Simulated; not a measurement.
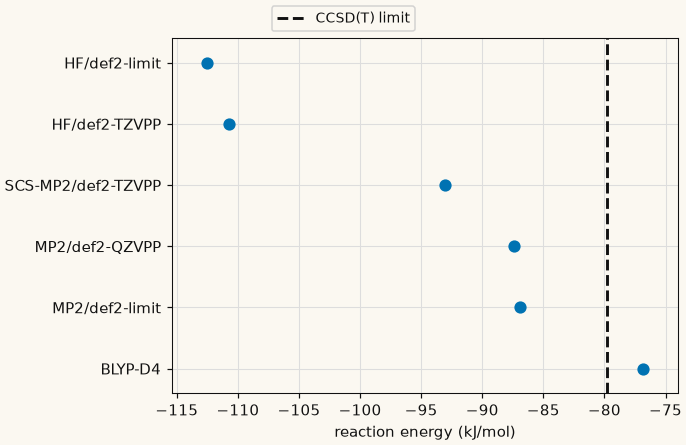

Electronic reaction energy of CH₈AlBSi (CB[SiH2][AlH2]) + CH₄O (CO) → CH₇AlOSi (CO[SiH2][AlH2]) + CH₅B (BC) (SMILES in brackets) at several levels (functionals in def2-TZVPP unless a basis is named), isolated molecules at PBE0-D4 triple-zeta geometries, minima by their frequencies, no zero-point or thermal terms. The line is frozen-core CCSD(T) at the basis limit (MP2 extrapolated from triple and quadruple zeta, plus CCSD(T) less MP2 in a smaller set). The distance of SCS-MP2/def2-TZVPP and MP2/def2-QZVPP to the limit includes basis error.

**What range do the values span, the line included?**

From −112.5 kJ/mol (HF/def2-limit) to −76.8 kJ/mol (BLYP-D4).

**Give the values.**

```tsv
level	kJ/mol	less CCSD(T) limit
HF/def2-limit	−112.5	−32.7
HF/def2-TZVPP	−110.8	−31.0
SCS-MP2/def2-TZVPP	−93.0	−13.2
MP2/def2-QZVPP	−87.4	−7.6
MP2/def2-limit	−86.9	−7.1
BLYP-D4	−76.8	3.0
CCSD(T) limit	−79.8	0.0
```

Caveats: one conformer of each flexible molecule.
